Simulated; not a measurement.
**Single-point calculation of Li3SCl**

Li3SCl (Pm-3m, 5 atoms in the cell), computed with DFT, PBE, plane waves, PAW, no spin polarisation.

The structure was built on a prototype by a generator; it need not be a known phase. The geometry comes from this level: r2SCAN. It belongs to a series of runs on one base structure; here: kpoints.mp_grid.grid = [4, 4, 4]. Figures and captions count atoms from 1; the log counts them from 0 in places.

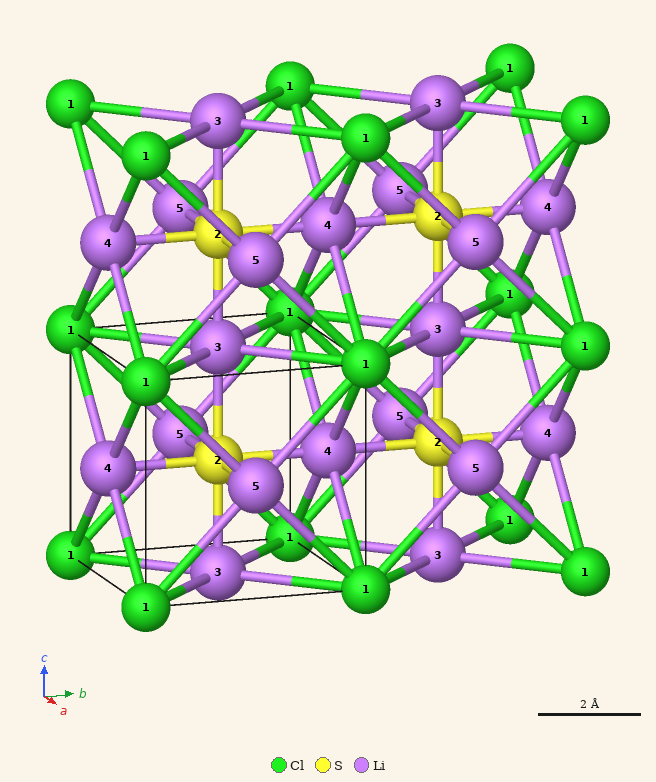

**Figure 1.** The structure as given in the input (ball-and-stick view of the cell of the calculation, repeated 1 × 2 × 2, seen slightly off an axis; atoms are numbered from 1 in the order of the input).

Input:
```yaml
crystal:
  lattice:
    - [4.5789803827, 0.0, 0.0]
    - [0.0, 4.5789803827, 0.0]
    - [0.0, 0.0, 4.5789803827]
  atoms:
    - { symbol: Cl, position: [0.0, 0.0, 0.0] }
    - { symbol: S, position: [0.5, 0.5, 0.5] }
    - { symbol: Li, position: [0.5, 0.5, 0.0] }
    - { symbol: Li, position: [0.5, 0.0, 0.5] }
    - { symbol: Li, position: [0.0, 0.5, 0.5] }
kpoints:
  mp_grid: { grid: [4, 4, 4] }
hamiltonian:
  xc: pbe
scf:
  occupations: { method: fixed }
  n_extra_bands: 5
output:
  forces: true
  stress: true
  eigenvalues: true
```

Hardware: 4 threads of Arm Neoverse N1, 98 GiB of memory available, shared host.

Launched with:
```bash
dft run input.yaml --threads 4 --pin off --max-ram 4608MiB --backend cpu --events-out ev --progress --plain --runs-dir out
```

Log:
```
scf.n_extra_bands = 5 over 11 filled bands (N_el = 22.0): the run solves 16 bands
Engine: dft, aarch64-unknown-linux-gnu
Pseudopotentials: kind: paw
Pseudopotential: Cl, paw, valence charge 7, recommended cutoff 420 eV (normal), Cl.paw
Pseudopotential: S, paw, valence charge 6, recommended cutoff 420 eV (normal), S.paw
Pseudopotential: Li, paw, valence charge 3, recommended cutoff 420 eV (normal), Li.paw
Functional definition: PBE
  parameter kappa = 0.804
  parameter beta = 0.06672455060314922
  exchange = pbe_x(kappa = kappa, mu = beta*pi^2/3)
  correlation = pbe_c(beta = beta)
Crystal: 5 atoms, lattice volume = 96.008 Å³
Basis set: ecut = 420 eV, 1863 PW (Γ), exchange–correlation on 64×64×64 points (8 copies of the dense FFT grid, shifted against one another)
Bands: 16, of which v1, the nominal top of the filled ones, is band 11 counted from 1 (10 counted from 0)
Symmetry: 48 space group operations
Space group: Pm-3m (ITA 221), of the structure as read, at distance tolerance 4.6e-5 Å
k-points: 10 of 64
Non-local potential: Cl, projectors of the file, l = 0: 2, l = 1: 2, l = 2: 2
Non-local potential: S, projectors of the file, l = 0: 2, l = 1: 2, l = 2: 2
Non-local potential: Li, projectors of the file, l = 0: 3, l = 1: 2, l = 2: 1
PAW form: soft (Blöchl's): semilocal exchange-correlation on the pseudo side does not see the compensation charge
PAW one-centre angular grid: Cl, 110 points (default); XC on 64 Gauss nodes
PAW one-centre angular grid: S, 110 points (default); XC on 64 Gauss nodes
PAW one-centre angular grid: Li, 110 points (default); XC on 64 Gauss nodes
Initial density: superposition of atomic densities (neutral atoms: chi_scale 0, normalization atom), corrected by the library's trained network
Initial wavefunctions: pseudopotential atomic-orbital guess
Functional: x = pbe(κ = 0.804, μ = 0.2195149727645171), c = pbe(β = 0.06672455060314922)
SCF iter   1: F=—  HF=-2602.493541 eV  |F-HF|=—  |Δ(HF+E_count)|=         —  Δρ=1.11e-3  dr2=3.34e-3  ethr=1.77e-3  ⟨swp⟩=4.5  Hψ=724  notcnv=0  defer=15
preconditioner: auto → Resta (q_TF=auto, 2.134 Å⁻¹)  ε∞=3.0  [insulator: Δε(μ)=4.115 eV  Ē_g=10.595 eV  n_scr=18 (ndim 8)  ℏωp=15.2 eV  f_vac=0.000  ε∞_Penn≈3.0]
SCF iter   2: F=—  HF=-2602.491736 eV  |F-HF|=—  |Δ(HF+E_count)|=   1.80e-3  Δρ=3.67e-4  dr2=3.03e-4  ethr=1.52e-5  ⟨swp⟩=2.3  Hψ=331  notcnv=0  defer=25
SCF iter   3: F=—  HF=-2602.491727 eV  |F-HF|=—  |Δ(HF+E_count)|=   8.98e-6  Δρ=2.14e-4  dr2=7.39e-5  ethr=1.38e-6  ⟨swp⟩=2.5  Hψ=201  notcnv=0  defer=25
SCF iter   4: F=—  HF=-2602.491594 eV  |F-HF|=—  |Δ(HF+E_count)|=   1.34e-4  Δρ=3.36e-5  dr2=1.28e-6  ethr=3.36e-7  ⟨swp⟩=2.0  Hψ=221  notcnv=0  defer=22
SCF iter   5: F=—  HF=-2602.491595 eV  |F-HF|=—  |Δ(HF+E_count)|=   7.95e-7  Δρ=1.13e-5  dr2=1.32e-7  ethr=5.81e-9  ⟨swp⟩=2.0  Hψ=230  notcnv=0  defer=22
SCF iter   6: F=-2602.491595 eV  HF=-2602.491595 eV  |F-HF|=4.62e-9  |Δ(HF+E_count)|=   1.59e-7  Δρ=1.33e-6  dr2=2.51e-9  ethr=4.55e-10  ⟨swp⟩=9.6  Hψ=826  notcnv=0
SCF 1 converged in 6 iterations: F = -2602.491595 eV  dr2 = 2.51e-9
  greatest PAW one-centre occupation: 1.000 electrons in one spin orbital (limit 2), on the Li atom at site 4 (counted from 0), in its partial waves of l = 0
```

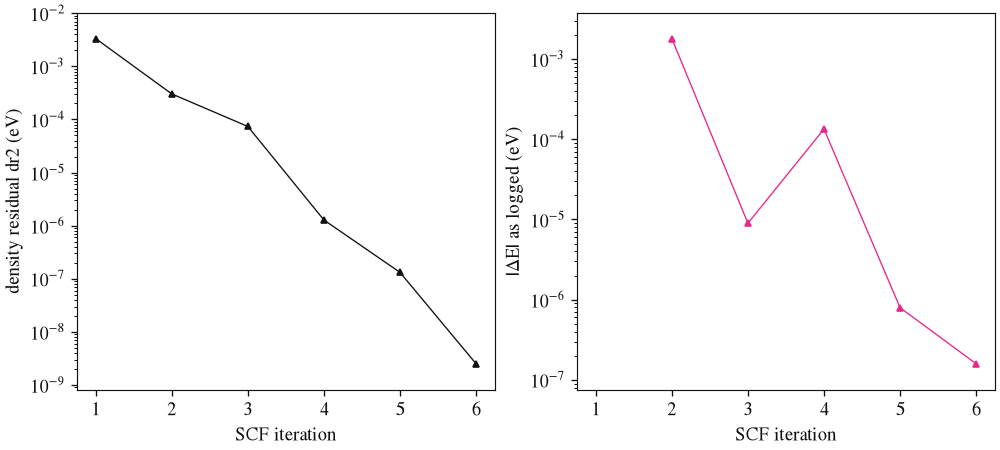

**Figure 2.** Convergence of the self-consistent field: density residual dr2 and size of the energy change against the SCF iteration. The residual falls at every step.

```
SCF converged after 6 iterations
Free energy (F): -2602.491595 eV
Harris-Foulkes:  -2602.491595 eV  (|F-HF|=4.62e-9)
Internal energy: -2602.491595 eV  (E = F + TS)
E sigma→0 (E₀):  -2602.491595 eV
Fermi energy:    0.869143 eV
--- Per-component energies (eV) ---
  E_band       = -305.352422
  E_kinetic    = 335.071835
  E_local      = -789.744830  (includes V_loc(G=0)·N_el)
  E_nonlocal   = -42.748210
  E_hartree    = 242.548096
  E_xc         = -238.081396
  E_vxc        = -253.003966  (∫ρ·V_xc dr)
  E_paw        = -1322.797941  (= ΣΔE_a)
  E_vpaw       = -40.024065  (= ΣTr[D̂ρ^β])
  E_aug_tail   = 0.000132  (compensation charges beyond the density's cutoff)
  E_ewald      = -786.739281
  E_smearing   = -0.000000  (= −TS)
  E_closure    = 0.000000  (closes the sum)
  Σ components = -2602.491595   (vs F -2602.491595, Δ=0.00e0)
--- Forces (eV/Å), atoms counted from 1 ---
  atom   1  Cl    -0.00000000     0.00000000    -0.00000000
  atom   2  S      0.00000000     0.00000000    -0.00000000
  atom   3  Li    -0.00000000    -0.00000000     0.00000000
  atom   4  Li     0.00000000    -0.00000000    -0.00000000
  atom   5  Li     0.00000000    -0.00000000    -0.00000000
  max |Σ_I F_I| component: 1.33e-29 eV/Å
--- Stress (GPa, compression-positive) ---
        0.240074       0.000000       0.000000
        0.000000       0.240074       0.000000
       -0.000000       0.000000       0.240074
  P = ⅓ Tr σ = 0.2401 GPa (2.401 kbar)
--- Band table (eV; the first three rows and the last of 10) ---
  k-point 0: bands = ["-43.2904", "-43.2794", "-43.2794", "-12.0440", "-9.2414", "-0.8944", "-0.8944", "-0.8944", "0.5273", "0.5273", "0.5273", "4.9833", "7.3274", "7.3274", "10.6281", "10.6281"]
  k-point 1: bands = ["-43.2890", "-43.2808", "-43.2794", "-12.0211", "-9.2862", "-0.8432", "-0.6880", "-0.6880", "0.1152", "0.3321", "0.3321", "5.8851", "7.4604", "7.8454", "9.1576", "9.1576"]
  k-point 2: bands = ["-43.2867", "-43.2829", "-43.2794", "-11.9977", "-9.3312", "-0.7323", "-0.2909", "-0.2337", "-0.2337", "-0.1152", "-0.1152", "7.2956", "7.6378", "7.8897", "8.6485", "8.6485"]
  k-point 9: bands = ["-43.2829", "-43.2829", "-43.2829", "-11.9341", "-9.4030", "-0.8061", "-0.8061", "-0.8061", "0.0659", "0.0659", "0.0659", "6.9417", "6.9417", "6.9417", "9.9354", "9.9354"]
```

Results in brief:

| quantity | value |
| --- | --- |
| outcome | converged |
| space group (tolerance 0.01 Å) | Pm-3m (221) |
| electrons treated | 22 |
| free energy | −2602.4916 eV |
| Fermi energy | 0.869 eV |
| gap on the k-point mesh | 4.11 eV |
| pressure | 0.24 GPa |
| largest force (length of the vector) | under 0.001 eV/Å |
| wall time | 0.83 s (CPU time 2.2 s) |
| peak memory | 0.33 GiB |

Notes:

Settings chosen away from the usual ones: kpoints.mp_grid.grid = [4, 4, 4].
